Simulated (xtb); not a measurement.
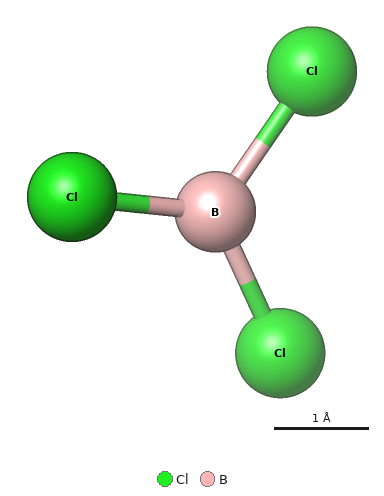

*The starting structure (ball-and-stick view, seen at a tilt).*

BCl₃: geometry relaxation (part 1 of 3)

BCl₃, SMILES ClB(Cl)Cl, computed with GFN1-xTB (xtb 6.7.1).

## Input file (geom.xyz)
```
4
BCl3
Cl    -0.21380000     0.59073000     1.67228000
B     -0.02055000    -0.01756000     0.03734000
Cl     0.91461000    -1.41968000    -0.37136000
Cl    -0.67795000     0.99278000    -1.35490000
```

## File xcontrol
```
$chrg 0
$spin 0
$end
```

Machine: 1 thread of Intel Xeon (Granite Rapids), 64 GiB of memory available, shared host.

Run as:
```bash
xtb geom.xyz --ohess extreme --input xcontrol --gfn 1 > geom.out 2> xtb.err
```

## The program's output
```
* xtb version 6.7.1
   ID    Z sym.   atoms
    1   17 Cl     1, 3, 4
    2    5 B      2

           -------------------------------------------------
          |                Calculation Setup                |
           -------------------------------------------------

          program call               : xtb geom.xyz --ohess extreme --input xcontrol --gfn 1
          coordinate file            : geom.xyz
          omp threads                :                     1

           -------------------------------------------------
          |                 G F N 1 - x T B                 |
           -------------------------------------------------

      * Hamiltonian:
        H0-scaling (s, p, d)           1.850000    2.250000    2.000000
        zeta-weighting                 0.000000
      * Dispersion:
        s8                             2.400000
        a1                             0.630000
        a2                             5.000000
        s9                             0.000000
      * Repulsion:
        kExp                           1.500000
        rExp                           1.000000
      * Coulomb:
        alpha                          2.000000
        third order                    atomic
        anisotropic                    false
      * Halogen bond correction:
        rad-scale                      1.300000
        damping                        0.440000

          ...................................................
          :                      SETUP                      :
          :.................................................:
          :  # basis functions                  34          :
          :  # atomic orbitals                  31          :
          :  # shells                           11          :
          :  # electrons                        24          :
          :  # halogen bonds                     0          :
          :  max. iterations                   250          :
          :  Hamiltonian                  GFN1-xTB          :
          :  restarted?                      false          :
          :  GBSA solvation                  false          :
          :  PC potential                    false          :
          :  electronic temp.          300.0000000     K    :
          :  accuracy                    1.0000000          :
          :  -> integral cutoff          0.2500000E+02      :
          :  -> integral neglect         0.1000000E-07      :
          :  -> SCF convergence          0.1000000E-05 Eh   :
          :  -> wf. convergence          0.2000000E-04 e    :
          :  Broyden damping             0.4000000          :
          :  net charge                          0          :
          :  unpaired electrons                  0          :
          ...................................................

 iter      E             dE          RMSdq      gap      omega  full diag
   1    -14.2533433 -0.142533E+02  0.675E+00    6.32       0.0  T
   2    -14.2967796 -0.434364E-01  0.377E+00    5.24       1.0  T
   3    -14.2968539 -0.742924E-04  0.162E+00    5.12       1.0  T
   4    -14.2968696 -0.156794E-04  0.720E-02    5.14       1.0  T
   5    -14.2968730 -0.335656E-05  0.638E-02    5.12       1.0  T
   6    -14.2968845 -0.115197E-04  0.133E-02    5.14       3.8  T
   7    -14.2968847 -0.175620E-06  0.121E-02    5.13       4.1  T
   8    -14.2968851 -0.436200E-06  0.881E-05    5.13     567.3  T
   9    -14.2968851 -0.144702E-10  0.381E-05    5.13    1312.1  T

   *** convergence criteria satisfied after 9 iterations ***

         #    Occupation            Energy/Eh            Energy/eV
      -------------------------------------------------------------
         1        2.0000           -0.9446365             -25.7049
       ...           ...                  ...                  ...
         6        2.0000           -0.5466387             -14.8748
         7        2.0000           -0.5321169             -14.4796
         8        2.0000           -0.4922610             -13.3951
         9        2.0000           -0.4862581             -13.2318
        10        2.0000           -0.4836923             -13.1619
        11        2.0000           -0.4819464             -13.1144
        12        2.0000           -0.4744379             -12.9101 (HOMO)
        13                         -0.2857414              -7.7754 (LUMO)
        14                         -0.2182676              -5.9394
        15                         -0.1356227              -3.6905
        16                         -0.1264882              -3.4419
        17                         -0.0731519              -1.9906
       ...                                ...                  ...
        31                          0.3961735              10.7804
      -------------------------------------------------------------
                  HL-Gap            0.1886965 Eh            5.1347 eV
             Fermi-level           -0.3800896 Eh          -10.3428 eV

 SCC (total)                   0 d,  0 h,  0 min,  0.004 sec
 SCC setup                      ...        0 min,  0.000 sec (  1.451%)
 Dispersion                     ...        0 min,  0.000 sec (  0.630%)
 classical contributions        ...        0 min,  0.000 sec (  0.271%)
 integral evaluation            ...        0 min,  0.001 sec ( 28.152%)
 iterations                     ...        0 min,  0.001 sec ( 30.325%)
 molecular gradient             ...        0 min,  0.001 sec ( 37.130%)
 printout                       ...        0 min,  0.000 sec (  1.927%)

         :::::::::::::::::::::::::::::::::::::::::::::::::::::
         ::                     SUMMARY                     ::
         :::::::::::::::::::::::::::::::::::::::::::::::::::::
         :: total energy             -14.263910016474 Eh    ::
         :: gradient norm              0.044353780283 Eh/a0 ::
         :: HOMO-LUMO gap              5.134693606908 eV    ::
         ::.................................................::
         :: SCC energy               -14.296885088727 Eh    ::
         :: -> electrostatic           0.012702779357 Eh    ::
         :: repulsion energy           0.034660325509 Eh    ::
         :: dispersion energy         -0.001685253256 Eh    ::
         :: halogen bond corr.         0.000000000000 Eh    ::
         :: add. restraining           0.000000000000 Eh    ::
         :: total charge              -0.000000000000 e     ::
         :::::::::::::::::::::::::::::::::::::::::::::::::::::

      -----------------------------------------------------------
     |                   =====================                   |
     |                        A N C O P T                        |
     |                   =====================                   |
     |               Approximate Normal Coordinate               |
     |                Rational Function Optimizer                |
      -----------------------------------------------------------
      -----------------------------------------------------------
     |                   =====================                   |
     |                        A N C O P T                        |
     |                   =====================                   |
     |               Approximate Normal Coordinate               |
     |                Rational Function Optimizer                |
      -----------------------------------------------------------

          ...................................................
          :                      SETUP                      :
          :.................................................:
          :   optimization level           extreme          :
          :   max. optcycles                   200          :
          :   ANC micro-cycles                  20          :
          :   degrees of freedom                 6          :
          :.................................................:
          :   RF solver                   davidson          :
          :   write xtbopt.log                true          :
          :   linear?                        false          :
          :   energy convergence         0.5000000E-07 Eh   :
          :   grad. convergence          0.5000000E-04 Eh/α :
          :   maxmium RF displ.          1.0000000          :
          :   Hlow (freq-cutoff)         0.1000000E-01      :
          :   Hmax (freq-cutoff)         5.0000000          :
          :   S6 in model hess.         20.0000000          :
          ...................................................

generating ANC from exact Hessian ...
Using Lindh-Hessian (1995)
 Shifting diagonal of input Hessian by    9.1246344440453243E-003
 Lowest  eigenvalues of input Hessian
    0.000000    0.000000    0.000000    0.000000    0.000000    0.000000
    0.010000    0.057261    0.078695    0.423273    1.013653    1.285460
 Highest eigenvalues
    0.010000    0.057261    0.078695    0.423273    1.013653    1.285460

........................................................................
.............................. CYCLE    1 ..............................
........................................................................

 iter      E             dE          RMSdq      gap      omega  full diag
   1    -14.2968851 -0.142969E+02  0.199E-07    5.13       0.0  T
   2    -14.2968851 -0.355271E-14  0.366E-08    5.13  100000.0  T
   3    -14.2968851 -0.213163E-13  0.125E-08    5.13  100000.0  T
     SCC iter.                  ...        0 min,  0.000 sec
     gradient                   ...        0 min,  0.001 sec
 * total energy  :   -14.2639100 Eh     change       -0.4241940E-11 Eh
   gradient norm :     0.0443537 Eh/α   predicted     0.0000000E+00 (-100.00%)
   displ. norm   :     0.4430369 α      lambda       -0.6526848E-02
   maximum displ.:     0.4339228 α      in ANC's #1, #4, #2, ...

........................................................................
.............................. CYCLE    2 ..............................
........................................................................

 iter      E             dE          RMSdq      gap      omega  full diag
   1    -14.2941652 -0.142942E+02  0.162E-01    4.88       0.0  T
   2    -14.2941948 -0.296570E-04  0.606E-02    4.90       1.0  T
   3    -14.2942003 -0.544188E-05  0.586E-03    4.92       8.5  T
   4    -14.2942003 -0.175961E-07  0.346E-03    4.92      14.4  T
   5    -14.2942003 -0.293352E-08  0.107E-04    4.92     466.8  T
   6    -14.2942003 -0.188649E-10  0.270E-05    4.92    1853.8  T
     SCC iter.                  ...        0 min,  0.001 sec
     gradient                   ...        0 min,  0.001 sec
 * total energy  :   -14.2618847 Eh     change        0.2025322E-02 Eh
   gradient norm :     0.0425975 Eh/α   predicted    -0.3903970E-02 (-292.76%)
   displ. norm   :     0.3235904 α      lambda       -0.1270114E-01
   maximum displ.:     0.2910741 α      in ANC's #1, #4, #5, ...

........................................................................
.............................. CYCLE    3 ..............................
........................................................................

 iter      E             dE          RMSdq      gap      omega  full diag
   1    -14.3139261 -0.143139E+02  0.383E-01    5.50       0.0  T
   2    -14.3139872 -0.611062E-04  0.203E-01    5.53       1.0  T
   3    -14.3139985 -0.113120E-04  0.435E-02    5.53       1.1  T
   4    -14.3139989 -0.413538E-06  0.545E-03    5.53       9.2  T
   5    -14.3139989 -0.275665E-07  0.389E-04    5.53     128.4  T
   6    -14.3139989 -0.359393E-10  0.115E-04    5.53     435.2  T
   7    -14.3139989 -0.228617E-11  0.846E-06    5.53    5908.1  T
     SCC iter.                  ...        0 min,  0.001 sec
     gradient                   ...        0 min,  0.001 sec
 * total energy  :   -14.2669062 Eh     change       -0.5021525E-02 Eh
   gradient norm :     0.0240294 Eh/α   predicted    -0.7015544E-02 (  39.71%)
   displ. norm   :     0.1255480 α      lambda       -0.2333511E-02
   maximum displ.:     0.0853591 α      in ANC's #4, #1, #2, ...

........................................................................
.............................. CYCLE    4 ..............................
........................................................................

 iter      E             dE          RMSdq      gap      omega  full diag
   1    -14.3075629 -0.143076E+02  0.160E-01    5.42       0.0  T
   2    -14.3075741 -0.112016E-04  0.853E-02    5.41       1.0  T
   3    -14.3075761 -0.202800E-05  0.194E-02    5.41       2.6  T
   4    -14.3075762 -0.737756E-07  0.155E-03    5.41      32.3  T
   5    -14.3075762 -0.499364E-08  0.147E-04    5.41     340.1  T
   6    -14.3075762  0.188294E-12  0.691E-05    5.41     723.6  T
     SCC iter.                  ...        0 min,  0.001 sec
     gradient                   ...        0 min,  0.001 sec
 * total energy  :   -14.2677322 Eh     change       -0.8259751E-03 Eh
   gradient norm :     0.0109161 Eh/α   predicted    -0.1185145E-02 (  43.48%)
   displ. norm   :     0.0330600 α      lambda       -0.2232791E-03
   maximum displ.:     0.0241185 α      in ANC's #1, #4, #2, ...

........................................................................
.............................. CYCLE    5 ..............................
........................................................................

 iter      E             dE          RMSdq      gap      omega  full diag
   1    -14.3085729 -0.143086E+02  0.537E-02    5.43       0.0  T
   2    -14.3085761 -0.316291E-05  0.218E-02    5.43       2.3  T
   3    -14.3085767 -0.595384E-06  0.422E-03    5.43      11.9  T
   4    -14.3085767 -0.173538E-09  0.106E-04    5.43     473.9  T
   5    -14.3085767 -0.290523E-10  0.232E-05    5.43    2155.0  T
     SCC iter.                  ...        0 min,  0.000 sec
     gradient                   ...        0 min,  0.001 sec
 * total energy  :   -14.2678686 Eh     change       -0.1363844E-03 Eh
   gradient norm :     0.0046530 Eh/α   predicted    -0.1117623E-03 ( -18.05%)
   displ. norm   :     0.0081941 α      lambda       -0.3523686E-04
   maximum displ.:     0.0074630 α      in ANC's #5, #1, #6, ...

........................................................................
.............................. CYCLE    6 ..............................
........................................................................

 iter      E             dE          RMSdq      gap      omega  full diag
   1    -14.3085148 -0.143085E+02  0.296E-02    5.43       0.0  T
   2    -14.3085159 -0.107036E-05  0.111E-02    5.43       4.5  T
   3    -14.3085161 -0.199828E-06  0.972E-04    5.43      51.4  T
   4    -14.3085161 -0.299798E-09  0.485E-05    5.43    1030.2  T
   5    -14.3085161 -0.603784E-11  0.217E-06    5.43   23065.0  T
     SCC iter.                  ...        0 min,  0.000 sec
     gradient                   ...        0 min,  0.001 sec
 * total energy  :   -14.2678900 Eh     change       -0.2140331E-04 Eh
   gradient norm :     0.0013687 Eh/α   predicted    -0.1761849E-04 ( -17.68%)
   displ. norm   :     0.0056598 α      lambda       -0.4648858E-05
   maximum displ.:     0.0035023 α      in ANC's #5, #4, #1, ...

........................................................................
.............................. CYCLE    7 ..............................
........................................................................

 iter      E             dE          RMSdq      gap      omega  full diag
   1    -14.3081823 -0.143082E+02  0.138E-02    5.43       0.0  T
   2    -14.3081825 -0.177401E-06  0.596E-03    5.43       8.4  T
   3    -14.3081826 -0.329908E-07  0.132E-03    5.43      37.9  T
   4    -14.3081826 -0.735056E-11  0.883E-05    5.43     566.0  T
   5    -14.3081826 -0.144134E-10  0.732E-06    5.43    6831.8  T
     SCC iter.                  ...        0 min,  0.000 sec
     gradient                   ...        0 min,  0.001 sec
 * total energy  :   -14.2678924 Eh     change       -0.2397801E-05 Eh
   gradient norm :     0.0005163 Eh/α   predicted    -0.2324391E-05 (  -3.06%)
   displ. norm   :     0.0013842 α      lambda       -0.4244631E-06
   maximum displ.:     0.0011683 α      in ANC's #5, #3, #2, ...

........................................................................
.............................. CYCLE    8 ..............................
........................................................................

 iter      E             dE          RMSdq      gap      omega  full diag
   1    -14.3082290 -0.143082E+02  0.444E-03    5.43       0.0  T
   2    -14.3082290 -0.228709E-07  0.172E-03    5.43      29.1  T
   3    -14.3082290 -0.425217E-08  0.230E-04    5.43     217.1  T
   4    -14.3082290 -0.334666E-11  0.102E-05    5.43    4888.3  T
   5    -14.3082290 -0.273559E-12  0.106E-06    5.43   47247.3  T
     SCC iter.                  ...        0 min,  0.000 sec
     gradient                   ...        0 min,  0.001 sec
 * total energy  :   -14.2678927 Eh     change       -0.3079137E-06 Eh
   gradient norm :     0.0000908 Eh/α   predicted    -0.2134112E-06 ( -30.69%)
   displ. norm   :     0.0003031 α      lambda       -0.1141168E-07
   maximum displ.:     0.0001952 α      in ANC's #2, #4, #1, ...
```

Cost: the xtb run behind this (4 atoms in its input) took 0.14 s of wall time on one thread of Intel Xeon 6975P-C (Granite Rapids). The machine was shared, so the time is rough.
